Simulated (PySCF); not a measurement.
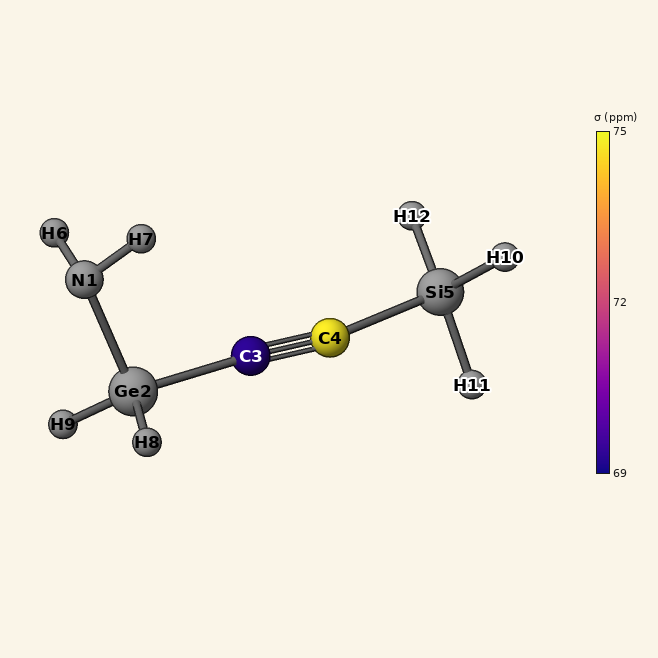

Atoms are coloured by their isotropic NMR shieldings (C only, the others grey). Geometry: a frame of a GFN2-xTB molecular-dynamics simulation, not a minimum. Properties computed with GIAO PBE0/pcSseg-1 NMR shielding, non-relativistic, gas phase (PySCF 2.14.0).

Give the isotropic NMR shieldings of the C atoms atom by atom.

```json
{"atom": "C3", "σ (ppm)": "69.3"}
{"atom": "C4", "σ (ppm)": "74.7"}
```

Cost: the PBE0/pcSseg-1 NMR shielding run behind this (12 atoms in its input) needed 36 s of wall time on one thread (processor not recorded).
